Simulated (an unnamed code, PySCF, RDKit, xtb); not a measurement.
# C2H8NSc: which of the isomers drawn lies lowest?, part 2 of 3

Which of a sample of isomers of C2H8NSc is the most stable in the gas at 298.15 K, and what are its properties? The sample is small against all isomers, and the most stable one of this formula need not be in it. One structure proposed beforehand is put among the starts (marked given), to see whether the search confirms or beats it.

xtb, the unnamed code and PySCF; isolated molecules.

**6. Ranking at PBE0-D4/def2-SVP**

| label | spin | r2SCAN-D4/def2-SVP (kcal/mol) | PBE0-D4/def2-SVP, relaxed (kcal/mol) | time |
| --- | --- | --- | --- | --- |
| c591d | singlet | 0.0 | 0.0 | 72 s |
| c161 | triplet | 63.2 | 62.2 | 2.2 min |
| c591dt | triplet | 60.5 | 63.3 | 88 s |

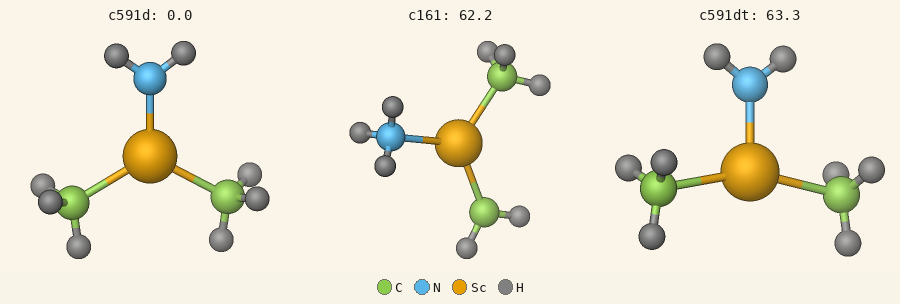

The relaxed structures, with energies at PBE0-D4/def2-SVP in kcal/mol.

**7. Are they minima? Harmonic frequencies**

The lowest few in one piece go on as finalists. In this search the thermal terms come from GFN2-xTB at its own nearest minimum. The first, c591d:

The input, start.xyz:

```xyz
12
c591d
C      1.292007    -0.887329     0.892422
C     -2.366604    -0.074274     0.259419
N      0.004995     2.457308     1.214332
Sc    -0.342384     0.576174     0.806876
H      2.146336    -0.604094     0.247418
H      0.968508    -1.896143     0.573258
H      1.704282    -0.992882     1.915002
H     -3.118694     0.196228     1.025619
H     -2.431347    -1.169442     0.117653
H     -2.712582     0.390714    -0.684323
H      0.902778     2.864689     1.473988
H     -0.677489     3.214618     1.207100
```

Run with:

```console
$ xtb start.xyz --gfn 2 --ohess tight
```

Output, cut to the lines that bear on the results:

```text
[...]
         ::                     SUMMARY                     ::
         :::::::::::::::::::::::::::::::::::::::::::::::::::::
         :: total energy             -12.219332598487 Eh    ::
         :: gradient norm              0.000067885655 Eh/a0 ::
         :: HOMO-LUMO gap              1.107417879687 eV    ::
         ::.................................................::
         :: SCC energy               -12.358281462706 Eh    ::
         :: -> isotropic ES            0.070331274244 Eh    ::
         :: -> anisotropic ES          0.003267887917 Eh    ::
         :: -> anisotropic XC         -0.012832354396 Eh    ::
         :: -> dispersion             -0.004747603637 Eh    ::
         :: repulsion energy           0.138948864219 Eh    ::
         :: add. restraining           0.000000000000 Eh    ::
         :: total charge              -0.000000000797 e     ::
         :::::::::::::::::::::::::::::::::::::::::::::::::::::
[...]
          | TOTAL ENERGY              -12.219332598491 Eh   |
          | TOTAL ENTHALPY            -12.120517199845 Eh   |
          | TOTAL FREE ENERGY         -12.165085854158 Eh   |
          | GRADIENT NORM               0.000067910571 Eh/α |
[...]
```

**8. Thermal terms of the finalists**

As xtb prints them, at 298.15 K, with its own treatment of low modes:

| label | SMILES | spin | lowest mode (cm⁻¹) | zero-point (kcal/mol) | G − E (kcal/mol) |
| --- | --- | --- | --- | --- | --- |
| c591d | [CH3][Sc]([CH3])[NH2] | singlet | 39 | 55.2 | 34.0 |
| c161 | [CH2][Sc]([CH3])[NH3] ‡ | triplet | 31 | 54.8 | 32.5 |
| c591dt | [CH3][Sc]([CH3])[NH2] | triplet | 49 | 54.4 | 32.6 |

‡ marks the bonded skeleton alone, with all bonds drawn single: no Lewis structure was assigned that passes a check against the bond lengths.

**9. Last filter: a higher level**

Each finalist gets a single point at CCSD(T)/def2-SVP + MP2/def2-TZVPP - MP2/def2-SVP.

c591d, CCSD(T)/def2-SVP:

The input, input.yaml:

```yaml
crystal:
  periodic: [false, false, false]
  atoms:
    - {symbol: C, position_ang: [1.292007, -0.887329, 0.892422]}
    - {symbol: C, position_ang: [-2.366604, -0.074274, 0.259419]}
    - {symbol: "N", position_ang: [0.004995, 2.457308, 1.214332]}
    - {symbol: Sc, position_ang: [-0.342384, 0.576174, 0.806876]}
    - {symbol: H, position_ang: [2.146336, -0.604094, 0.247418]}
    - {symbol: H, position_ang: [0.968508, -1.896143, 0.573258]}
    - {symbol: H, position_ang: [1.704282, -0.992882, 1.915002]}
    - {symbol: H, position_ang: [-3.118694, 0.196228, 1.025619]}
    - {symbol: H, position_ang: [-2.431347, -1.169442, 0.117653]}
    - {symbol: H, position_ang: [-2.712582, 0.390714, -0.684323]}
    - {symbol: H, position_ang: [0.902778, 2.864689, 1.473988]}
    - {symbol: H, position_ang: [-0.677489, 3.214618, 1.207100]}
basis:
  gaussian: {orbitals: def2-SVP}
correlation: {method: ccsd_t, frozen_orbitals: {C: 1, Sc: 5, "N": 1, H: 0}}
```

Run with:

```console
$ dft run input.yaml --threads 2 --pin off --max-ram 5220MiB --events-out events.jsonl --progress --plain --runs-dir runs
```

Output, cut to the lines that bear on the results:

```text
Warning: RAYON_NUM_THREADS=2 ignored (pool sized by the plan → 2); use --threads N
Functional definition: HF
  name "HF"
[...]
1204 factors; integrals over basis functions are off by at most 1.1e-3 eV
[...]
mean field -24338.56596958 eV, -894.4258021094 hartree, gradient 1.7e-6 eV, S^2 0.000000; 0 other end points of the search recorded, 0 dependent functions left out
8 core orbitals not correlated: weight in the atoms' cores, before any rotation towards them, 1.000 or more for the frozen orbitals, at most 0.000 for the correlated occupied ones
reference -24338.56596958 eV, -894.4258021094 hartree; 16, 16 occupied and 89, 89 virtual orbitals, 1204 factors
second order -18.71383293 eV of doubles, -0.00000000 eV of singles
cycle   1  -19.74348119 eV  change    -1.0e0 eV  update   9.7e-2
[...]
cycle  10  -20.30075558 eV  change    3.3e-5 eV  update   2.5e-5
perturbative correction -0.56839733 eV, -0.0208882167 hartree
Total energy: -24359.43512249 eV, -895.1927293332 hartree
```

It took 9 s on 2 threads of Intel Xeon Platinum 8488C (Sapphire Rapids), shared host; peak memory 0.62 GiB.

**10. c591d at MP2/def2-TZVPP**

input.yaml: that of step 9 with these lines changed.

```diff
@@ -5,3 +5,3 @@
     - {symbol: C, position_ang: [-2.366604, -0.074274, 0.259419]}
-    - {symbol: "N", position_ang: [0.004995, 2.457308, 1.214332]}
+    - {symbol: N, position_ang: [0.004995, 2.457308, 1.214332]}
     - {symbol: Sc, position_ang: [-0.342384, 0.576174, 0.806876]}
@@ -16,3 +16,4 @@
 basis:
-  gaussian: {orbitals: def2-SVP}
-correlation: {method: ccsd_t, frozen_orbitals: {C: 1, Sc: 5, "N": 1, H: 0}}
+  gaussian: {orbitals: def2-TZVPP}
+correlation: {method: mp2, frozen_orbitals: {C: 1, Sc: 5, "N": 1, H: 0}}
+magnetization: {spin_polarized: false, initial_magnetization: 0}
```

Run with:

```console
$ dft run input.yaml --threads 2 --pin off --max-ram 5220MiB --events-out events.jsonl --progress --plain --runs-dir runs
```

Output, cut to the lines that bear on the results:

```text
Warning: RAYON_NUM_THREADS=2 ignored (pool sized by the plan → 2); use --threads N
[... 2 set-up lines as earlier in the session ...]
[...]
1592 factors; integrals over basis functions are off by at most 1.2e-3 eV
[...]
mean field -24345.58812456 eV, -894.6838615451 hartree, gradient 2.3e-6 eV, S^2 0.000000; 0 other end points of the search recorded, 0 dependent functions left out
8 core orbitals not correlated: weight in the atoms' cores, before any rotation towards them, 1.000 or more for the frozen orbitals, at most 0.000 for the correlated occupied ones
reference -24345.58812456 eV, -894.6838615451 hartree; 16, 16 occupied and 245, 245 virtual orbitals, 1592 factors
second order -24.08246508 eV of doubles, -0.00000000 eV of singles
Total energy: -24369.67058964 eV, -895.5688758132 hartree
```

It took 5.7 s on 2 threads of Intel Xeon Platinum 8488C (Sapphire Rapids), shared host; peak memory 0.68 GiB.

**11. c161 at CCSD(T)/def2-SVP**

The input, input.yaml:

```yaml
crystal:
  periodic: [false, false, false]
  atoms:
    - {symbol: C, position_ang: [-0.675024, 1.824086, -0.745189]}
    - {symbol: C, position_ang: [-1.046974, -1.985417, -0.953931]}
    - {symbol: "N", position_ang: [1.524705, -0.304689, 1.524736]}
    - {symbol: Sc, position_ang: [-0.199262, -0.207411, -0.027418]}
    - {symbol: H, position_ang: [0.201571, 2.488000, -0.875663]}
    - {symbol: H, position_ang: [-1.372369, 2.346540, -0.060130]}
    - {symbol: H, position_ang: [-1.181092, 1.771624, -1.728654]}
    - {symbol: H, position_ang: [1.143563, -0.412856, 2.470362]}
    - {symbol: H, position_ang: [2.175777, -1.078932, 1.373951]}
    - {symbol: H, position_ang: [2.078897, 0.555542, 1.524478]}
    - {symbol: H, position_ang: [-1.768453, -1.944363, -1.793098]}
    - {symbol: H, position_ang: [-0.881329, -3.052123, -0.709452]}
basis:
  gaussian: {orbitals: def2-SVP}
magnetization: {spin_polarized: true, initial_magnetization: 2}
correlation: {method: ccsd_t, frozen_orbitals: {C: 1, Sc: 5, "N": 1, H: 0}}
scf: {omitted_lower_state_checks: [cluster_reference]}
```

Run with:

```console
$ dft run input.yaml --threads 2 --pin off --max-ram 5220MiB --events-out events.jsonl --progress --plain --runs-dir runs
```

Output, cut to the lines that bear on the results:

```text
Warning: RAYON_NUM_THREADS=2 ignored (pool sized by the plan → 2); use --threads N
[... 2 set-up lines as earlier in the session ...]
[...]
1204 factors; integrals over basis functions are off by at most 1.3e-3 eV
[...]
mean field -24336.66574398 eV, -894.3559701069 hartree, gradient 2.0e-6 eV, S^2 2.009702; 9 other end points of the search recorded, 0 dependent functions left out
8 core orbitals not correlated: weight in the atoms' cores, before any rotation towards them, 1.000 or more for the frozen orbitals, at most 0.000 for the correlated occupied ones
reference -24336.66574398 eV, -894.3559701069 hartree; 17, 15 occupied and 88, 90 virtual orbitals, 1204 factors
second order -17.60717932 eV of doubles, -0.00000000 eV of singles
cycle   1  -18.90458119 eV  change    -1.3e0 eV  update   9.3e-2
[...]
cycle  15  -19.50499358 eV  change    1.8e-5 eV  update   3.0e-5
perturbative correction -0.50355112 eV, -0.0185051623 hartree
Total energy: -24356.67428868 eV, -895.0912705623 hartree
Checks for a lower state left out: cluster_reference
```

It took 42 s on 2 threads of Intel Xeon Platinum 8488C (Sapphire Rapids), shared host; peak memory 1.4 GiB.

**12. The ranking**

Energies in kcal/mol from c591d; G adds the thermal terms to the CCSD(T)/def2-SVP + MP2/def2-TZVPP - MP2/def2-SVP energy. The columns left of the relaxed level are at the tight-binding geometries.

| label | SMILES | spin | r2SCAN-D4/def2-SVP | PBE0-D4/def2-SVP | HF/def2-SVP | MP2/def2-SVP | CCSD(T)/def2-SVP + MP2/def2-TZVPP - MP2/def2-SVP | G | share at equilibrium | T1 |
| --- | --- | --- | --- | --- | --- | --- | --- | --- | --- | --- |
| c591d | [CH3][Sc]([CH3])[NH2] | singlet | 0.0 | 0.0 | 0.0 | 0.0 | 0.0 | 0.0 | 100.0 % | 0.011 |
| c161 | [CH2][Sc]([CH3])[NH3] ‡ | triplet | 63.2 | 62.2 | 43.8 | 69.3 | 66.3 | 64.7 | < 0.1 % | 0.023 |
| c591dt | [CH3][Sc]([CH3])[NH2] | triplet | 60.5 | 63.3 | 66.1 | 82.7 | 70.7 | 69.2 | < 0.1 % | 0.061 |

‡ marks the bonded skeleton alone, with all bonds drawn single: no Lewis structure was assigned that passes a check against the bond lengths.

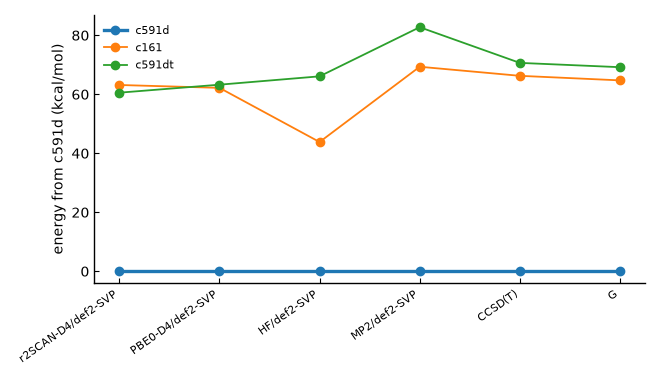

The finalists at each level, measured from c591d.

Lowest found: c591d, `[CH3][Sc]([CH3])[NH2]`, a singlet. Bond lengths: C1–Sc4 2.196 Å, C2–Sc4 2.196 Å, N3–Sc4 1.956 Å, C1–H5 1.107 Å, C1–H6 1.106 Å, C1–H7 1.108 Å, C2–H8 1.107 Å, C2–H9 1.106 Å, C2–H10 1.108 Å, N3–H11 1.020 Å, N3–H12 1.019 Å. Some angles: C1–Sc4–C2 119.9°, C1–Sc4–N3 120.1°, C2–Sc4–N3 120.0°, Sc4–C1–H5 112.4°, Sc4–C1–H6 112.3°, Sc4–C1–H7 112.1°, Sc4–C2–H8 112.4°, Sc4–C2–H9 112.3°, Sc4–C2–H10 112.1°, Sc4–N3–H11 126.4°.

```xyz
12

C     1.2920   -0.8873    0.8924
C    -2.3666   -0.0743    0.2594
N     0.0050    2.4573    1.2143
Sc   -0.3424    0.5762    0.8069
H     2.1463   -0.6041    0.2474
H     0.9685   -1.8961    0.5733
H     1.7043   -0.9929    1.9150
H    -3.1187    0.1962    1.0256
H    -2.4313   -1.1694    0.1177
H    -2.7126    0.3907   -0.6843
H     0.9028    2.8647    1.4740
H    -0.6775    3.2146    1.2071
```

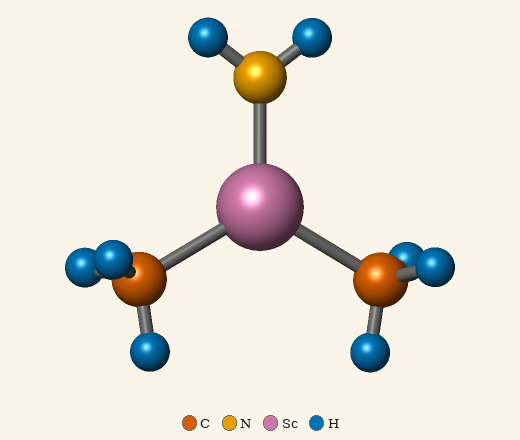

The lowest structure found, seen from a chosen angle (carbon orange, nitrogen amber, scandium pink, hydrogen blue).

**13. Density, orbitals and dipole (PBE0/def2-TZVPD)**

The input, input.yaml:

```yaml
crystal:
  periodic: [false, false, false]
  atoms:
    - symbol: C
      position_ang: [1.292007, -0.887329, 0.892422]
    - symbol: C
      position_ang: [-2.366604, -0.074274, 0.259419]
    - symbol: N
      position_ang: [0.004995, 2.457308, 1.214332]
    - symbol: Sc
      position_ang: [-0.342384, 0.576174, 0.806876]
    - symbol: H
      position_ang: [2.146336, -0.604094, 0.247418]
    - symbol: H
      position_ang: [0.968508, -1.896143, 0.573258]
    - symbol: H
      position_ang: [1.704282, -0.992882, 1.915002]
    - symbol: H
      position_ang: [-3.118694, 0.196228, 1.025619]
    - symbol: H
      position_ang: [-2.431347, -1.169442, 0.117653]
    - symbol: H
      position_ang: [-2.712582, 0.390714, -0.684323]
    - symbol: H
      position_ang: [0.902778, 2.864689, 1.473988]
    - symbol: H
      position_ang: [-0.677489, 3.214618, 1.207100]
basis:
  gaussian:
    orbitals: def2-TZVPD
magnetization:
  spin_polarized: false
  initial_magnetization: 0
hamiltonian:
  xc: {name: PBE0}
output: {forces: true, orbitals: {seedname: orbitals}}
```

Run with:

```console
$ dft run input.yaml --threads 2 --pin off --max-ram 5220MiB --events-out events.jsonl --progress --plain --runs-dir runs
```

Output, cut to the lines that bear on the results:

```text
Warning: RAYON_NUM_THREADS=2 ignored (pool sized by the plan → 2); use --threads N
[... 2 set-up lines as earlier in the session ...]
[...]
1495 factors; their error is unknown
[...]
mean field -24386.74562191 eV, -896.1963716754 hartree, gradient 4.9e-5 eV, S^2 0.000000; 0 other end points of the search recorded, 0 dependent functions left out
[...]
reference -24386.74567517 eV, -896.1963736326 hartree; 24, 24 occupied and 207, 207 virtual orbitals, 1495 factors
[...]
Atom 7 at    -3.118694     0.196228     1.025619 Å, force     0.162852    -0.070831    -0.186926 eV/Å
Atom 8 at    -2.431347    -1.169442     0.117653 Å, force    -0.003975     0.259284     0.029702 eV/Å
Atom 9 at    -2.712582     0.390714    -0.684323 Å, force     0.066434    -0.116160     0.220650 eV/Å
Atom 10 at     0.902778     2.864689     1.473988 Å, force    -0.220277    -0.073679    -0.058783 eV/Å
Atom 11 at    -0.677489     3.214618     1.207100 Å, force     0.176387    -0.161141     0.007371 eV/Å
Dipole moment:     0.055135     0.299911     0.066423 e Å
```

Wall time 6 s (2 threads of Intel Xeon Platinum 8488C (Sapphire Rapids), shared host); peak memory 0.67 GiB.

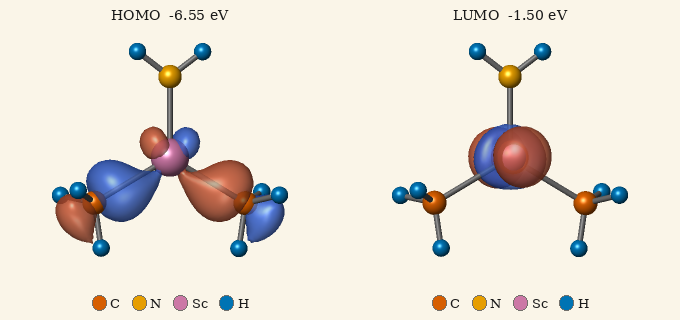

Frontier orbitals of this run, surfaces at ±0.2 Å^-3/2.

**14. Electronic excitations (TD-CAM-B3LYP/def2-SVPD)**

An in-house driver calls PySCF's response routines at TD-CAM-B3LYP/def2-SVPD; it has no typed input.

Output:

```text
coarse grid: 42696 points
cycle   1  E = -895.9673499160  dE =  3.698e-02  |g| = 9.618e-01  |ddm| = 4.400e+00
cycle   2  E = -896.0761656230  dE = -1.088e-01  |g| = 7.698e-01  |ddm| = 3.499e+00
cycle   3  E = -896.2633381023  dE = -1.872e-01  |g| = 5.350e-02  |ddm| = 1.813e+00
cycle   4  E = -896.2637487689  dE = -4.107e-04  |g| = 5.327e-02  |ddm| = 2.140e-01
cycle   5  E = -896.2644126383  dE = -6.639e-04  |g| = 1.079e-02  |ddm| = 5.627e-02
cycle   6  E = -896.2644553783  dE = -4.274e-05  |g| = 2.190e-03  |ddm| = 1.776e-02
cycle   7  E = -896.2644620349  dE = -6.657e-06  |g| = 1.547e-03  |ddm| = 1.035e-02
final grid: 89424 points
cycle   8  E = -896.2644700905  dE = -5.987e-07  |g| = 1.632e-03  |ddm| = 4.802e-03
cycle   9  E = -896.2644700724  dE =  1.809e-08  |g| = 1.827e-03  |ddm| = 3.944e-03
cycle  10  E = -896.2644709572  dE = -8.847e-07  |g| = 1.209e-04  |ddm| = 2.148e-03
cycle  11  E = -896.2644709797  dE = -2.253e-08  |g| = 1.217e-04  |ddm| = 5.673e-04
cycle  12  E = -896.2644709878  dE = -8.097e-09  |g| = 1.215e-05  |ddm| = 3.751e-04
cycle  13  E = -896.2644709879  dE = -7.049e-11  |g| = 3.284e-06  |ddm| = 3.360e-05
converged SCF energy = -896.2644709879

Static polarisability (au): isotropic 73.502, principal 56.947 80.274 83.286

Singlet excitations
state   eV       nm        f      main configurations
  1   3.3512    370.0   0.00021   H->L 0.90
  2   3.9983    310.1   0.00008   H-1->L 0.91
  3   4.1376    299.7   0.00823   H->L+1 0.98
  4   4.3651    284.0   0.02480   H-2->L 0.92
  5   4.4691    277.4   0.00000   H->L+2 0.73, H->L+6 0.23
  6   4.7082    263.3   0.00000   H-1->L+1 0.95
  7   5.1139    242.4   0.01191   H-1->L+2 0.72, H-1->L+6 0.26
  8   5.1406    241.2   0.00342   H->L+8 0.54, H->L+5 0.18, H-2->L+1 0.14

Triplet excitations (Tamm-Dancoff, eV): 3.1708 3.7582 3.7690
```

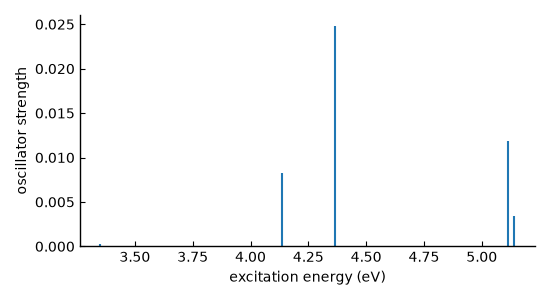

Vertical excitations as sticks.

The roots found:

| excited state | energy (eV) | strength |
| --- | --- | --- |
| 1 | 3.351 | 0.0002 |
| 2 | 3.998 | 0.0001 |
| 3 | 4.138 | 0.0082 |
| 4 | 4.365 | 0.0248 |
| 5 | 4.469 | 0.0000 |
| 6 | 4.708 | 0.0000 |
| 7 | 5.114 | 0.0119 |
| 8 | 5.141 | 0.0034 |

**15. NMR shieldings (GIAO PBE0/pcSseg-1)**

An in-house driver calls PySCF's response routines at GIAO PBE0/pcSseg-1; it has no typed input.

Output:

```text
coarse grid: 42696 points
cycle   1  E = -895.3641090402  dE =  3.464e-01  |g| = 1.723e+00  |ddm| = 3.414e+00
cycle   2  E = -895.3697108387  dE = -5.602e-03  |g| = 1.708e+00  |ddm| = 3.895e+00
cycle   3  E = -896.0282197343  dE = -6.585e-01  |g| = 1.892e-01  |ddm| = 2.723e+00
cycle   4  E = -896.0324030573  dE = -4.183e-03  |g| = 1.364e-01  |ddm| = 3.043e-01
cycle   5  E = -896.0363299174  dE = -3.927e-03  |g| = 3.622e-02  |ddm| = 1.100e-01
cycle   6  E = -896.0366110811  dE = -2.812e-04  |g| = 9.508e-03  |ddm| = 2.633e-02
cycle   7  E = -896.0366308536  dE = -1.977e-05  |g| = 1.516e-03  |ddm| = 7.336e-03
cycle   8  E = -896.0366314947  dE = -6.411e-07  |g| = 5.425e-04  |ddm| = 1.703e-03
final grid: 89424 points
cycle   9  E = -896.0366583223  dE =  9.947e-08  |g| = 8.725e-04  |ddm| = 1.525e-03
cycle  10  E = -896.0366578503  dE =  4.719e-07  |g| = 1.660e-03  |ddm| = 2.160e-03
cycle  11  E = -896.0366585203  dE = -6.699e-07  |g| = 8.320e-05  |ddm| = 1.337e-03
cycle  12  E = -896.0366585219  dE = -1.663e-09  |g| = 2.036e-05  |ddm| = 8.544e-05
cycle  13  E = -896.0366585220  dE = -9.504e-11  |g| = 4.518e-06  |ddm| = 1.537e-05
converged SCF energy = -896.0366585220

GIAO shielding tensors (ppm)
atom      isotropic    diamagn.    paramagn.     s11        s22        s33       span
  0 C      153.488     254.370    -100.882    128.313    138.088    194.063     65.750
  1 C      153.512     254.278    -100.766    128.306    138.134    194.096     65.790
  2 N       98.549     320.795    -222.246   -137.928    167.694    265.882    403.810
  3 Sc    -101.989    1509.028   -1611.017   -969.166    235.553    427.645   1396.811
  4 H       30.986      30.843       0.144     28.370     30.789     33.800      5.430
  5 H       31.138      31.016       0.122     28.553     31.576     33.285      4.732
  6 H       31.020      29.841       1.178     28.351     30.749     33.960      5.609
  7 H       30.991      29.526       1.465     28.375     30.789     33.808      5.434
  8 H       31.143      30.792       0.351     28.561     31.579     33.290      4.729
  9 H       31.022      30.446       0.577     28.351     30.755     33.960      5.609
 10 H       27.176      30.817      -3.641     22.665     28.970     29.893      7.228
 11 H       27.177      30.493      -3.316     22.665     28.968     29.898      7.233
```

Isotropic shieldings (absolute, not shifts):

| atoms | shielding (ppm) |
| --- | --- |
| C1 | 153.5 |
| C2 | 153.5 |
| N3 | 98.5 |
| Sc4 | -102.0 |
| H5 | 30.99 |
| H6 | 31.14 |
| H7 | 31.02 |
| H8 | 30.99 |
| H9 | 31.14 |
| H10 | 31.02 |
| H11 | 27.18 |
| H12 | 27.18 |

[end of part 2 of 3]
